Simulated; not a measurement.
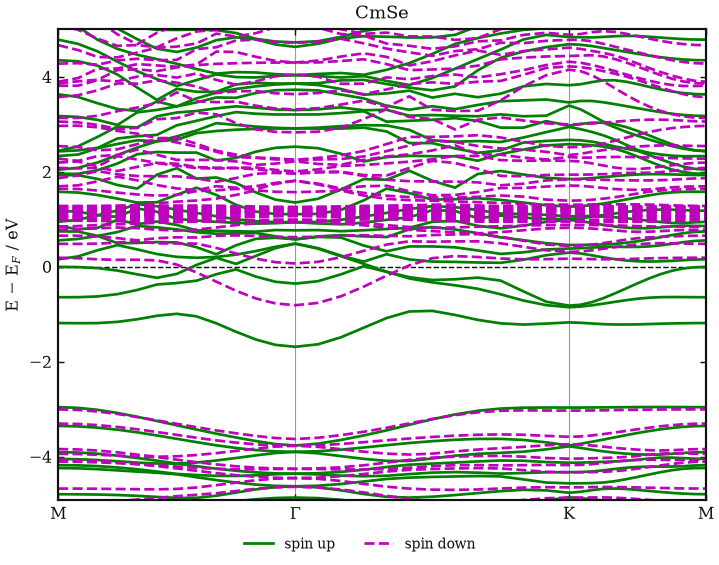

Band structure. Energies are counted from the Fermi level.

Structure: a (111) slab cut from CmSe (F-43m), ended by Se above and Cm below, 6 atoms in the cell; a = 4.67 Å, b = 4.67 Å, c = 23.58 Å, α = 90.00°, β = 90.00°, γ = 120.00°.

DFT PBE+U, scalar-relativistic, plane waves, PAW, Ueff = 4 eV on Cm f, spin-polarised, 6×6×1 k mesh, 420 eV cutoff.

Question: Metal, semiconductor or insulator?

Answer: A metal: bands cross the Fermi level along this path.

Question: Are there flat bands near the Fermi level?

Answer: 21 bands within 1.5 eV of the Fermi level are narrower than 0.3 eV along the path; they lie between 0.4 and 1.3 eV and signal localised states.

Question: Which levels at K lie nearest to the Fermi level?

Answer: At K the nearest levels lie 0.82 eV below and 0.17 eV above the Fermi level.

The run may have settled in a state above the lowest, so this need not be the ground state. Spin-orbit coupling is left out, which matters for Cm.

Run time: the run behind this (6 atoms in its input, 3 SCF iterations) took 2 min of wall time on 4 threads of Arm Neoverse V1, with a peak memory of 2.6 GiB. The host was shared, and the program was a development build.
